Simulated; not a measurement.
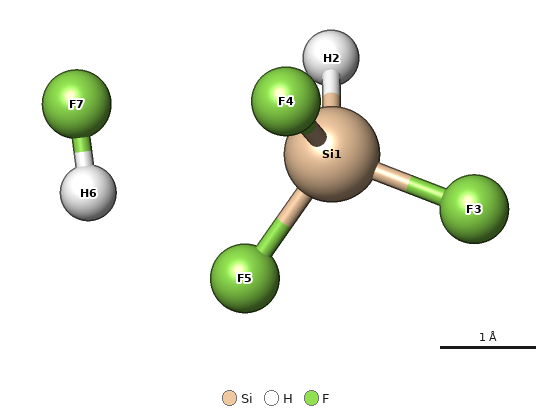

The starting structure (ball-and-stick view, seen at a tilt; atoms are numbered from 1 in the order of the input).

Run report: SiH2F4, nudged elastic band

SiH2F4, computed with RKS PBE/def2-SVP.

It belongs to a series of runs on one base structure; here: band between the two ends. Figures and captions count atoms from 1; the log counts them from 0 in places.

## Log
```
Engine: dft, x86_64-unknown-linux-gnu
Functional definition: PBE
  parameter kappa = 0.804
  parameter beta = 0.06672455060314922
  exchange = pbe_x(kappa = kappa, mu = beta*pi^2/3)
  correlation = pbe_c(beta = beta)
904 factors; their error is unknown
mean field evaluation 1: about -18752.2464 eV, gradient 5.7e1 eV
mean field evaluation 2: about -18740.6456 eV, gradient 1.1e2 eV
mean field evaluation 4: about -18756.9645 eV, gradient 3.7e0 eV
mean field evaluation 8: about -18756.9219 eV, gradient 8.2e-2 eV
mean field -18756.92189976 eV, -689.3041659181 hartree, gradient 3.8e-5 eV, S^2 0.000000; 0 other end points of the search recorded, 0 dependent functions left out
the calculation of the forces begins
reference -18756.92192632 eV, -689.3041668939 hartree; 26, 26 occupied and 58, 58 virtual orbitals, 904 factors
904 factors; their error is unknown
mean field evaluation 16: about -18752.8939 eV, gradient 5.7e1 eV
mean field -18757.84786819 eV, -689.3381946302 hartree, gradient 2.7e-5 eV, S^2 0.000000; 0 other end points of the search recorded, 0 dependent functions left out
[... from here on the field's lines of each further geometry are left out, up to the last ...]
NEB iter   1: max|band force component| = 7.939e1 eV/Å  barrier→ = 8.9675 eV  barrier← = 9.8935 eV  Δτ_max = 0.2000 Å  (170 SCF iters)
NEB iter   2: max|band force component| = 9.084e0 eV/Å  barrier→ = 1.2094 eV  barrier← = 2.1353 eV  Δτ_max = 0.2000 Å  (164 SCF iters)
NEB iter   3: max|band force component| = 5.282e0 eV/Å  barrier→ = 1.1259 eV  barrier← = 2.0519 eV  Δτ_max = 0.1918 Å  (151 SCF iters)
NEB iter   4: max|band force component| = 2.205e0 eV/Å  barrier→ = 1.0648 eV  barrier← = 1.9908 eV  Δτ_max = 0.1929 Å  (137 SCF iters)
NEB iter   5: max|band force component| = 2.109e0 eV/Å  barrier→ = 1.0479 eV  barrier← = 1.9738 eV  Δτ_max = 0.1690 Å  (139 SCF iters)
NEB iter   6: max|band force component| = 4.489e-1 eV/Å  barrier→ = 1.0556 eV  barrier← = 1.9816 eV  CI = image 3  Δτ_max = 0.1991 Å  (138 SCF iters)
NEB iter   7: max|band force component| = 2.580e-1 eV/Å  barrier→ = 1.0734 eV  barrier← = 1.9993 eV  CI = image 3  Δτ_max = 0.1925 Å  (137 SCF iters)
NEB iter   8: max|band force component| = 1.549e0 eV/Å  barrier→ = 1.0687 eV  barrier← = 1.9947 eV  CI = image 3  Δτ_max = 0.0989 Å  (134 SCF iters)
NEB iter   9: max|band force component| = 2.169e0 eV/Å  barrier→ = 1.0667 eV  barrier← = 1.9927 eV  CI = image 3  Δτ_max = 0.0500 Å  (131 SCF iters)
NEB iter  10: max|band force component| = 1.309e0 eV/Å  barrier→ = 1.0652 eV  barrier← = 1.9912 eV  CI = image 3  Δτ_max = 0.0990 Å  (132 SCF iters)
NEB iter  11: max|band force component| = 2.325e-1 eV/Å  barrier→ = 1.0644 eV  barrier← = 1.9904 eV  CI = image 3  Δτ_max = 0.1991 Å  (131 SCF iters)
NEB iter  12: max|band force component| = 1.060e-1 eV/Å  barrier→ = 1.0641 eV  barrier← = 1.9901 eV  CI = image 3  Δτ_max = 0.0221 Å  (136 SCF iters)
NEB iter  13: max|band force component| = 1.523e-1 eV/Å  barrier→ = 1.0639 eV  barrier← = 1.9899 eV  CI = image 3  Δτ_max = 0.0111 Å  (136 SCF iters)
NEB iter  14: max|band force component| = 6.820e-2 eV/Å  barrier→ = 1.0638 eV  barrier← = 1.9897 eV  CI = image 3  Δτ_max = 0.0222 Å  (130 SCF iters)
the calculation of the forces begins
reference -18757.84563264 eV, -689.3381124753 hartree; 26, 26 occupied and 58, 58 virtual orbitals, 904 factors
904 factors; their error is unknown
mean field evaluation 672: about -18751.2536 eV, gradient 5.6e1 eV
mean field -18755.85821870 eV, -689.2650763599 hartree, gradient 6.7e-6 eV, S^2 0.000000; 1 other end points of the search recorded, 0 dependent functions left out
the calculation of the forces begins
reference -18755.85824405 eV, -689.2650772915 hartree; 26, 26 occupied and 58, 58 virtual orbitals, 904 factors
NEB iter  15: max|band force component| = 3.647e-2 eV/Å  barrier→ = 1.0637 eV  barrier← = 1.9896 eV  CI = image 3  Δτ_max = 0.0000 Å  (258 SCF iters)
```

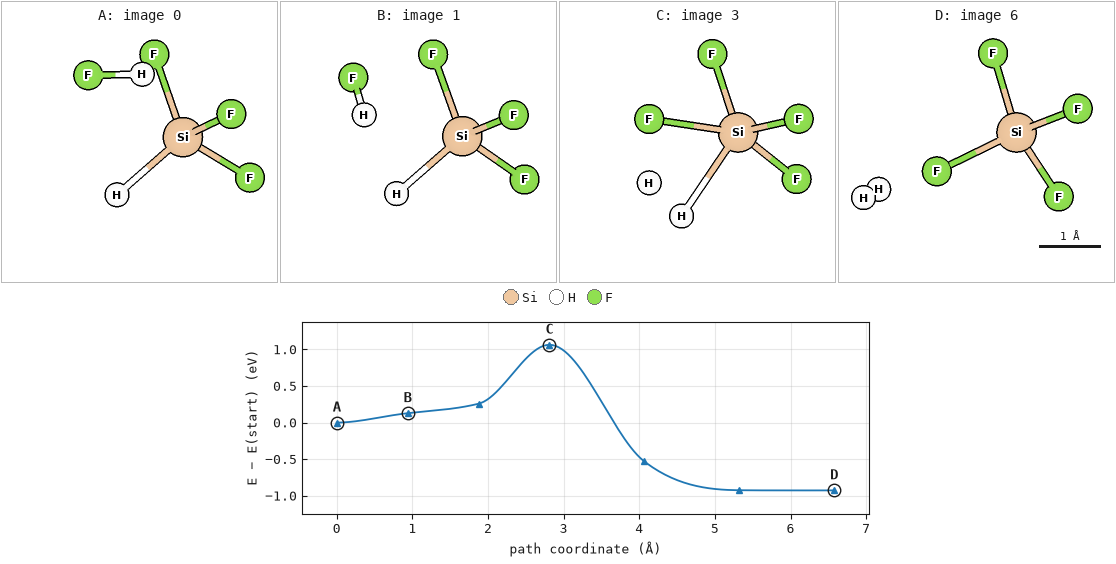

Images of the last band (counted from 0; ball-and-stick, seen at a tilt) above the energy along the path; the line is a cubic interpolation that uses the forces. The highest image is number 3, 1.064 eV above the start and 1.990 eV above the end (the climbing image); the end lies 0.926 eV below the start. The path is 6.58 Å long. The band converged in 15 iterations.

```
Total energy: -18755.85824405 eV, -689.2650772915 hartree
Atom 0 at    -0.373081    -0.061186    -0.132743 Å, force     0.002498    -0.001216    -0.002030 eV/Å
Atom 1 at     1.220386    -0.570540    -0.256839 Å, force    -0.000602     0.002356    -0.001391 eV/Å
Atom 2 at    -0.664039    -1.216688    -1.244873 Å, force    -0.000083    -0.002059     0.001977 eV/Å
Atom 3 at    -1.271440    -0.575701     1.104805 Å, force    -0.001779     0.001886    -0.000460 eV/Å
Atom 4 at    -0.878368     1.257358    -0.914216 Å, force    -0.000136     0.000500     0.000298 eV/Å
Atom 5 at     1.307662     0.173773     0.425437 Å, force     0.001816    -0.001746    -0.003104 eV/Å
Atom 6 at     0.658782     0.992983     1.018529 Å, force    -0.001714     0.000279     0.004708 eV/Å
Dipole moment:     0.446124    -0.054313     0.041920 e Å
this run last wrote the band of iteration 15 to [file]
```

## The last band as extended XYZ (Å, eV, eV/Å)
```
7
Properties=species:S:1:pos:R:3:forces:R:3 image=0 energy=-18756.92190
Si   -0.3516   -0.5584   -0.3668   -0.0023   0.0100   0.0048
H     0.9939   -1.1579   -0.3421    0.0041  -0.0046  -0.0012
F    -1.2304   -1.2377   -1.5417    0.0004  -0.0011   0.0009
F    -1.1718   -0.7352    1.0092    0.0006  -0.0004  -0.0032
F    -0.3141    1.0387   -0.7327    0.0005  -0.0013   0.0019
H     0.8225    1.6078    0.6782   -0.0102   0.0094  -0.0134
F     1.2514    1.0427    1.2959    0.0069  -0.0120   0.0102
7
Properties=species:S:1:pos:R:3:forces:R:3 image=1 energy=-18756.79320
Si   -0.4475   -0.4721   -0.3809    0.0151  -0.0584  -0.0274
H     0.9789   -0.8585   -0.3398   -0.0464  -0.0401  -0.0021
F    -1.1868   -1.3969   -1.4874   -0.0141   0.0274   0.0032
F    -1.2362   -0.7066    1.0065   -0.0068   0.0064  -0.0188
F    -0.6296    1.0607   -0.8771    0.0329  -0.0227   0.0283
H     1.5321    1.3888    0.7169    0.0021   0.1188  -0.0158
F     0.9890    0.9846    1.3619    0.0171  -0.0314   0.0326
7
Properties=species:S:1:pos:R:3:forces:R:3 image=2 energy=-18756.66346
Si   -0.4387   -0.3079   -0.3616   -0.0107  -0.0873  -0.0813
H     1.0211   -0.6090   -0.3392   -0.0686  -0.0139  -0.0316
F    -1.0218   -1.3708   -1.4309   -0.1280  -0.0551  -0.0659
F    -1.1952   -0.5999    1.0321    0.0220  -0.0102  -0.0265
F    -0.8103    1.1545   -0.9298    0.0232  -0.0257  -0.0001
H     1.5450    0.5806    0.8269    0.0735   0.1434   0.1419
F     0.8996    1.1525    1.2025    0.0886   0.0489   0.0634
7
Properties=species:S:1:pos:R:3:forces:R:3 image=3 energy=-18755.85822
Si   -0.3731   -0.0612   -0.1327    0.0025  -0.0012  -0.0020
H     1.2204   -0.5705   -0.2568   -0.0006   0.0024  -0.0014
F    -0.6640   -1.2167   -1.2449   -0.0001  -0.0021   0.0020
F    -1.2714   -0.5757    1.1048   -0.0018   0.0019  -0.0005
F    -0.8784    1.2574   -0.9142   -0.0001   0.0005   0.0003
H     1.3077    0.1738    0.4254    0.0018  -0.0017  -0.0031
F     0.6588    0.9930    1.0185   -0.0017   0.0003   0.0047
7
Properties=species:S:1:pos:R:3:forces:R:3 image=4 energy=-18757.45168
Si   -0.6858    0.1666   -0.0126   -0.2133   0.1907   0.1087
H     1.7560   -0.7447   -0.2320    0.3694  -0.1292  -0.0165
F    -0.3089   -1.0582   -0.9891    0.2304   0.1395   0.1585
F    -1.6759   -0.4671    1.0769   -0.2850   0.0535  -0.0255
F    -1.3119    1.2777   -0.9829   -0.3078   0.0487  -0.0066
H     1.8422   -0.1684    0.2663    0.3855  -0.2653  -0.1262
F     0.3843    0.9940    0.8734   -0.1793  -0.0378  -0.0923
7
Properties=species:S:1:pos:R:3:forces:R:3 image=5 energy=-18757.84560
Si   -0.9326    0.3143   -0.1176   -0.0007  -0.0035   0.0013
H     2.2963   -1.0970    0.0695    0.0095  -0.0072   0.0007
F    -0.2872   -0.7964   -1.0768    0.0006   0.0039  -0.0005
F    -1.7998   -0.4060    1.0219   -0.0047   0.0021  -0.0017
F    -1.8759    1.2766   -0.9856   -0.0093   0.0030   0.0017
H     2.3755   -0.4803    0.5199    0.0061  -0.0012   0.0031
F     0.2235    1.1888    0.5688   -0.0016   0.0029  -0.0046
7
Properties=species:S:1:pos:R:3:forces:R:3 image=6 energy=-18757.84787
Si   -0.8414    0.3543   -0.2641    0.0078  -0.0086   0.0021
H     2.0774   -1.2727    0.6326    0.0013  -0.0051   0.0003
F    -0.3563   -0.5369   -1.5045   -0.0030   0.0029  -0.0014
F    -1.1848   -0.5963    0.9794   -0.0031   0.0031  -0.0006
F    -2.1515    1.1787   -0.6815    0.0032   0.0018   0.0012
H     2.1363   -0.5091    0.6901    0.0008   0.0045   0.0004
F     0.3203    1.3820    0.1481   -0.0071   0.0015  -0.0021
```

The run was set up as follows.

## The input
```yaml
crystal:
  periodic: [false, false, false]
  atoms:
    - { symbol: Si, position_ang: [-0.351593, -0.558421, -0.3668] }
    - { symbol: H, position_ang: [0.993875, -1.157881, -0.342064] }
    - { symbol: F, position_ang: [-1.230351, -1.237726, -1.541706] }
    - { symbol: F, position_ang: [-1.171849, -0.735171, 1.00922] }
    - { symbol: F, position_ang: [-0.314109, 1.038726, -0.732695] }
    - { symbol: H, position_ang: [0.82251, 1.607798, 0.678247] }
    - { symbol: F, position_ang: [1.251419, 1.042674, 1.295897] }
basis:
  gaussian: { orbitals: def2-SVP }
hamiltonian:
  xc: pbe
neb:
  order_check: false
  images: 5
  f_tol: 0.05
  max_iterations: 60
  final_atoms:
    - { symbol: Si, position_ang: [-0.84137191, 0.35425948, -0.26414019] }
    - { symbol: H, position_ang: [2.07738026, -1.27269323, 0.6326194] }
    - { symbol: F, position_ang: [-0.35634813, -0.53689533, -1.50453445] }
    - { symbol: F, position_ang: [-1.18482563, -0.59633481, 0.9793867] }
    - { symbol: F, position_ang: [-2.15151849, 1.17872214, -0.6814567] }
    - { symbol: H, position_ang: [2.13632102, -0.5091043, 0.6901347] }
    - { symbol: F, position_ang: [0.32026489, 1.38204506, 0.14808955] }
  initial_path:
    images:
      - { positions_ang: [[-0.351593, -0.558421, -0.3668], [0.993875, -1.157881, -0.342064], [-1.230351, -1.237726, -1.541706], [-1.171849, -0.735171, 1.00922], [-0.314109, 1.038726, -0.732695], [0.82251, 1.607798, 0.678247], [1.251419, 1.042674, 1.295897]] }
      - { positions_ang: [[-0.38618, -0.40739554, -0.31281824], [1.11720368, -0.95254328, -0.28014987], [-1.10377667, -1.22297435, -1.45731163], [-1.19811333, -0.68528606, 1.02564976], [-0.50425495, 1.10089406, -0.79362728], [1.0161187, 1.13682939, 0.61679592], [1.05890458, 1.03047479, 1.20156033]] }
      - { positions_ang: [[-0.42076701, -0.25637009, -0.25883647], [1.24053237, -0.74720556, -0.21823573], [-0.97720234, -1.20822271, -1.37291726], [-1.22437766, -0.63540112, 1.04207952], [-0.6944009, 1.16306211, -0.85455957], [1.20972739, 0.66586078, 0.55534485], [0.86639015, 1.01827559, 1.10722367]] }
      - { positions_ang: [[-0.45535401, -0.10534463, -0.20485471], [1.36386105, -0.54186784, -0.1563216], [-0.85062802, -1.19347106, -1.2885229], [-1.25064199, -0.58551618, 1.05850928], [-0.88454684, 1.22523017, -0.91549185], [1.40333609, 0.19489217, 0.49389377], [0.67387573, 1.00607638, 1.012887]] }
      - { positions_ang: [[-0.58402665, 0.04785674, -0.22461653], [1.60170079, -0.7854763, 0.10665873], [-0.68586806, -0.97461248, -1.36052675], [-1.2287032, -0.58912239, 1.03213509], [-1.30687073, 1.20972749, -0.83748013], [1.6476644, -0.03977332, 0.55930741], [0.55600545, 1.13139927, 0.72462118]] }
      - { positions_ang: [[-0.71269928, 0.20105811, -0.24437836], [1.83954052, -1.02908477, 0.36963906], [-0.5211081, -0.75575391, -1.4325306], [-1.20676442, -0.5927286, 1.00576089], [-1.72919461, 1.19422481, -0.75946842], [1.89199271, -0.27443881, 0.62472105], [0.43813517, 1.25672216, 0.43635536]] }
      - { positions_ang: [[-0.84137191, 0.35425948, -0.26414019], [2.07738026, -1.27269323, 0.6326194], [-0.35634813, -0.53689533, -1.50453445], [-1.18482563, -0.59633481, 0.9793867], [-2.15151849, 1.17872214, -0.6814567], [2.13632102, -0.5091043, 0.6901347], [0.32026489, 1.38204506, 0.14808955]] }
```

Launched with:
```bash
dft run input.yaml --threads 2 --pin off --max-ram 3072MiB --backend cpu --events-out ev --progress --plain --runs-dir out
```

## Results in brief

| quantity | value |
| --- | --- |
| outcome | converged |
| highest image above the start | 1.064 eV |
| highest image above the end | 1.990 eV |
| hardware | 2 threads of Intel Xeon (Sapphire Rapids), 16 GiB of memory available, shared host |
| wall time | 58 s (CPU time 1.8 min) |
| peak memory | 0.14 GiB |

Whether the highest image is a saddle point, and of what order, was not checked.
